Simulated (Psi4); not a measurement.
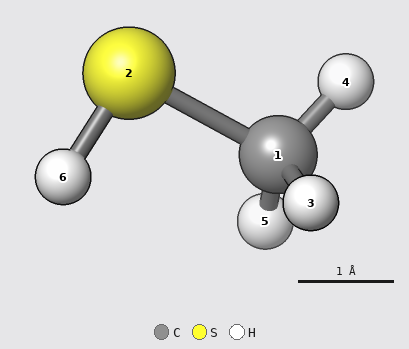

Fig. 1: The structure as given in the input (ball-and-stick view, seen at a tilt; atoms are numbered from 1 in the order of the input). Bond lengths as drawn: C–H 1.09 Å, C–S 1.82 Å and H–S 1.33 Å.

Energy and gradient calculation of CH$_{4}$S

System: CH$_{4}$S.
Method: B3LYP/cc-pVDZ, RKS (Psi4 1.11).

The geometry comes from this level: GFN2-xTB.

### Input (calc.dat)
```
memory 1.6 GB

molecule {
  0 1
  C     -0.147600    -0.292240    -0.383640
  S      0.566370     0.045410     1.257020
  H     -1.177690     0.050770    -0.412920
  H     -0.111630    -1.368700    -0.517730
  H      0.446400     0.196670    -1.149940
  H      0.424140     1.368100     1.207200
  symmetry c1
}

set globals {
  basis     cc-pVDZ
  reference rks
  scf_type  df
  guess     huckel
}

E, wfn = gradient('b3lyp', return_wfn=True)
```

Run as:
```bash
psi4 -n 1 calc.dat calc.out
```

### What the program printed
```
Psi4 1.11 release

gradient() will perform analytic gradient computation.

   => Loading Basis Set <=

    Name: CC-PVDZ
    Role: ORBITAL
    Keyword: BASIS

         ---------------------------------------------------------
                                   SCF
                              RKS Reference
                        1 Threads,   1525 MiB Core
         ---------------------------------------------------------

  ==> Geometry <==

    Molecular point group: c1
    Full point group: C1

    Geometry (in Angstrom), charge = 0, multiplicity = 1:

       Center              X                  Y                   Z               Mass
    ------------   -----------------  -----------------  -----------------  -----------------
         C           -0.479134318360    -0.254612294529    -1.106623150151    12.000000000000
         S            0.234835681640     0.083037705471     0.534036849849    31.972071174400
         H           -1.509224318360     0.088397705471    -1.135903150151     1.007825032230
         H           -0.443164318360    -1.331072294529    -1.240713150151     1.007825032230
         H            0.114865681640     0.234297705471    -1.872923150151     1.007825032230
         H            0.092605681640     1.405727705471     0.484216849849     1.007825032230

  Running in c1 symmetry.

  Rotational constants: A =      3.44019  B =      0.43200  C =      0.41424 [cm^-1]
  Rotational constants: A = 103134.35877  B =  12950.91093  C =  12418.50153 [MHz]
  Nuclear repulsion =   56.414482453776934

  Charge       = 0
  Multiplicity = 1
  Electrons    = 26
  Nalpha       = 13
  Nbeta        = 13

  ==> Algorithm <==

  SCF Algorithm Type is DF.
  DIIS enabled.
  MOM disabled.
  Fractional occupation disabled.
  Guess Type is HUCKEL.
  Energy threshold   = 1.00e-08
  Density threshold  = 1.00e-08
  Integral threshold = 1.00e-12

  ==> Primary Basis <==

  Basis Set: CC-PVDZ
    Blend: CC-PVDZ
    Number of shells: 26
    Number of basis functions: 52
    Number of Cartesian functions: 54
    Spherical Harmonics?: true
    Max angular momentum: 2

  ==> DFT Potential <==

   => LibXC <=

    Version 7.1.2

   => Composite Functional: B3LYP <=

    B3LYP Hyb-GGA Exchange-Correlation Functional

    Deriv               =              1
    GGA                 =           TRUE
    Meta                =          FALSE

    Exchange Hybrid     =           TRUE
    MP2 Hybrid          =          FALSE

   => Exchange Functionals <=

    0.0800   Slater exchange
    0.7200         Becke 88

   => Exact (HF) Exchange <=

    0.2000               HF

   => Correlation Functionals <=

    0.1900   Vosko, Wilk & Nusair (VWN5_RPA)
    0.8100   Lee, Yang & Parr

   => LibXC Density Thresholds  <==

    XC_HYB_GGA_XC_B3LYP:  1.00E-15

   => Molecular Quadrature <=

    Radial Scheme          =       TREUTLER
    Pruning Scheme         =           NONE
    Nuclear Scheme         =       TREUTLER

    Blocking Scheme        =         OCTREE
    BS radius alpha        =              1
    Pruning alpha          =              1
    Radial Points          =             75
    Spherical Points       =            302
    Total Points           =         129326
    Total Blocks           =           1034
    Max Points             =            256
    Max Functions          =             52
    Weights Tolerance      =       1.00E-15

   => Loading Basis Set <=

    Name: (CC-PVDZ AUX)
    Role: JKFIT
    Keyword: DF_BASIS_SCF

  ==> Integral Setup <==

  DFHelper Memory: AOs need 0.007 GiB; user supplied 0.925 GiB.
  SCF_SUBTYPE=INCORE selected. In-core MEM_DF algorithm will be used.
  Using in-core AOs.

  ==> MemDFJK: Density-Fitted J/K Matrices <==

    J tasked:                   Yes
    K tasked:                   Yes
    wK tasked:                   No
    Memory [MiB]:               947
    Algorithm:                 Core
    Schwarz Cutoff:           1E-12
    Mask sparsity (%):       0.0000
    Fitting Condition:        1E-10

   => Auxiliary Basis Set <=

  Basis Set: (CC-PVDZ AUX)
    Blend: CC-PVDZ-JKFIT
    Number of shells: 96
    Number of basis functions: 274
    Number of Cartesian functions: 311
    Spherical Harmonics?: true
    Max angular momentum: 3

  Cached 100.0% of DFT collocation blocks in 0.192 [GiB].

  Minimum eigenvalue in the overlap matrix is 1.3864509420E-02.
  Reciprocal condition number of the overlap matrix is 2.8869576299E-03.
    Using symmetric orthogonalization.

  ==> Pre-Iterations <==

   -------------------------------------------------------
    Irrep   Nso     Nmo     Nalpha   Nbeta   Ndocc  Nsocc
   -------------------------------------------------------
     A         52      52      13      13      13       0
   -------------------------------------------------------
    Total      52      52      13      13      13       0
   -------------------------------------------------------

  ==> Iterations <==

                           Total Energy        Delta E     RMS |[F,P]|

   @DF-RKS iter   1:  -438.06777055396589   -4.38068e+02   2.31383e-02 ADIIS/DIIS
   @DF-RKS iter   2:  -438.24230842535957   -1.74538e-01   1.82090e-02 ADIIS/DIIS
   @DF-RKS iter   3:  -438.64487591098629   -4.02567e-01   6.96441e-03 ADIIS/DIIS
   @DF-RKS iter   4:  -438.71412154922609   -6.92456e-02   1.49090e-03 ADIIS/DIIS
   @DF-RKS iter   5:  -438.71781235747898   -3.69081e-03   2.31277e-04 ADIIS/DIIS
   @DF-RKS iter   6:  -438.71791103960049   -9.86821e-05   2.62307e-05 DIIS
   @DF-RKS iter   7:  -438.71791213223628   -1.09264e-06   6.45255e-06 DIIS
   @DF-RKS iter   8:  -438.71791220017883   -6.79426e-08   1.62523e-06 DIIS
   @DF-RKS iter   9:  -438.71791220470465   -4.52582e-09   1.92977e-07 DIIS
   @DF-RKS iter  10:  -438.71791220477201   -6.73595e-11   3.65405e-08 DIIS
   @DF-RKS iter  11:  -438.71791220477411   -2.10321e-12   4.48607e-09 DIIS
  Energy and wave function converged.

  ==> Post-Iterations <==

   Electrons on quadrature grid:
      Ntotal   =   26.0000214660 ; deviation = 2.147e-05

    Orbital Energies [Eh]
    ---------------------

    Doubly Occupied:

       1A    -88.868540     2A    -10.213429     3A     -7.931294
       4A     -5.895760     5A     -5.892128     6A     -5.884796
       7A     -0.780137     8A     -0.644153     9A     -0.449689
      10A     -0.431168    11A     -0.390880    12A     -0.329264
      13A     -0.232770

    Virtual:

      14A      0.026520    15A      0.060775    16A      0.099295
      17A      0.122259    18A      0.123647    19A      0.334304
      20A      0.391173    21A      0.406989    22A      0.424904
      23A      0.484931    24A      0.516992    25A      0.566785
      26A      0.573111    27A      0.617203    28A      0.628099
      29A      0.645979    30A      0.667967    31A      0.670048
      32A      0.684420    33A      0.941910    34A      0.989121
      35A      1.072895    36A      1.093370    37A      1.195739
      38A      1.397382    39A      1.454973    40A      1.460188
      41A      1.600151    42A      1.613352    43A      1.637287
      44A      1.719941    45A      1.735654    46A      1.917306
      47A      2.080495    48A      2.136011    49A      2.153707
      50A      2.427598    51A      2.431287    52A      2.449846

    Final Occupation by Irrep:
              A
    DOCC [    13 ]
    NA   [    13 ]
    NB   [    13 ]

  @DF-RKS Final Energy:  -438.71791220477411

   => Energetics <=

    Nuclear Repulsion Energy =             56.4144824537769338
    One-Electron Energy =                -715.6276629466929080
    Two-Electron Energy =                 246.8008895222795331
    DFT Exchange-Correlation Energy =     -26.3056212341376749
    Empirical Dispersion Energy =           0.0000000000000000
    VV10 Nonlocal Energy =                  0.0000000000000000
    Total Energy =                       -438.7179122047741089

Computation Completed

Properties will be evaluated at   0.000000,   0.000000,   0.000000 [a0]

Properties computed using the SCF density matrix

 Multipole Moments:

 ------------------------------------------------------------------------------------
     Multipole            Electronic (a.u.)      Nuclear  (a.u.)        Total (a.u.)
 ------------------------------------------------------------------------------------

 L = 1.  Multiply by 2.5417464519 to convert [e a0] to [Debye]
 Dipole X            :          1.3801837           -1.6296096           -0.2494259
 Dipole Y            :         -0.1633209            0.3746955            0.2113747
 Dipole Z            :          3.0082777           -3.5157824           -0.5075047
 Magnitude           :                                                    0.6036998

 ------------------------------------------------------------------------------------

	total time  =          9 seconds =       0.15 minutes

         ------------------------------------------------------------
                                   SCF GRAD
         ------------------------------------------------------------

  ==> Geometry <==

    Molecular point group: c1
    Full point group: C1

    Geometry (in Angstrom), charge = 0, multiplicity = 1:

       Center              X                  Y                   Z               Mass
    ------------   -----------------  -----------------  -----------------  -----------------
         C           -0.479134318360    -0.254612294529    -1.106623150151    12.000000000000
         S            0.234835681640     0.083037705471     0.534036849849    31.972071174400
         H           -1.509224318360     0.088397705471    -1.135903150151     1.007825032230
         H           -0.443164318360    -1.331072294529    -1.240713150151     1.007825032230
         H            0.114865681640     0.234297705471    -1.872923150151     1.007825032230
         H            0.092605681640     1.405727705471     0.484216849849     1.007825032230

  Nuclear repulsion =   56.414482453776934

  ==> Basis Set <==

  Basis Set: CC-PVDZ
    Blend: CC-PVDZ
    Number of shells: 26
    Number of basis functions: 52
    Number of Cartesian functions: 54
    Spherical Harmonics?: true
    Max angular momentum: 2

  ==> DFJKGrad: Density-Fitted SCF Gradients <==

    Gradient:                    1
    J tasked:                  Yes
    K tasked:                  Yes
    wK tasked:                  No
    Integrals threads:           1
    Memory [MiB]:             1144
    Schwarz Cutoff:          1E-12
    Fitting Condition:       1E-10

   => Auxiliary Basis Set <=

  Basis Set: (CC-PVDZ AUX)
    Blend: CC-PVDZ-JKFIT
    Number of shells: 96
    Number of basis functions: 274
    Number of Cartesian functions: 311
    Spherical Harmonics?: true
    Max angular momentum: 3

  ==> DFT Potential <==

   => LibXC <=

    Version 7.1.2

   => Composite Functional: B3LYP <=

    B3LYP Hyb-GGA Exchange-Correlation Functional

    Deriv               =              1
    GGA                 =           TRUE
    Meta                =          FALSE

    Exchange Hybrid     =           TRUE
    MP2 Hybrid          =          FALSE

   => Exchange Functionals <=

    0.0800   Slater exchange
    0.7200         Becke 88

   => Exact (HF) Exchange <=

    0.2000               HF

   => Correlation Functionals <=

    0.1900   Vosko, Wilk & Nusair (VWN5_RPA)
    0.8100   Lee, Yang & Parr

   => LibXC Density Thresholds  <==

    XC_HYB_GGA_XC_B3LYP:  1.00E-15

   => Molecular Quadrature <=

    Radial Scheme          =       TREUTLER
    Pruning Scheme         =           NONE
    Nuclear Scheme         =       TREUTLER

    Blocking Scheme        =         OCTREE
    BS radius alpha        =              1
    Pruning alpha          =              1
    Radial Points          =             75
    Spherical Points       =            302
    Total Points           =         129326
    Total Blocks           =           1034
    Max Points             =            256
    Max Functions          =             52
    Weights Tolerance      =       1.00E-15

  -Total Gradient:
     Atom            X                  Y                   Z
    ------   -----------------  -----------------  -----------------
       1       -0.001760313815    -0.004291418505    -0.005068105405
       2       -0.004889131387     0.013169973328    -0.008130443043
       3        0.008604862352    -0.001119117222     0.002937386514
       4        0.000206740319     0.008774036100     0.002174418330
       5       -0.003308193381    -0.002272657146     0.008399398056
       6        0.001151941011    -0.014258405238    -0.000299161264

	total time  =          2 seconds =       0.03 minutes

    Psi4 run time: 0:00:11.22
```

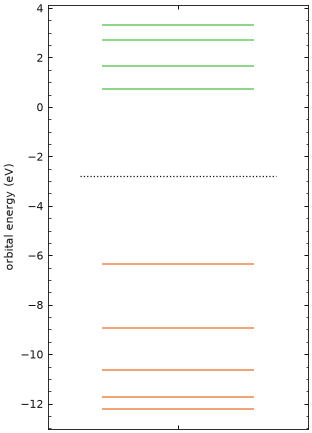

Fig. 2: Orbital energies near the frontier; the dotted line parts filled from empty levels, and levels within 0.02 eV of each other stand side by side. Highest filled −6.33 eV, lowest empty 0.72 eV, 7.05 eV apart.

### Key numbers

- outcome: converged
- total energy: −438.717912 hartree
- basis functions: 52
- largest force: 0.835 eV/Å
- HOMO: −6.33 eV
- LUMO: 0.72 eV
- dipole moment: 1.53 D
- hardware: 1 thread of AMD EPYC (Zen 3), 64 GiB of memory available, shared host
- wall time: 14 s
- peak memory: 0.44 GiB
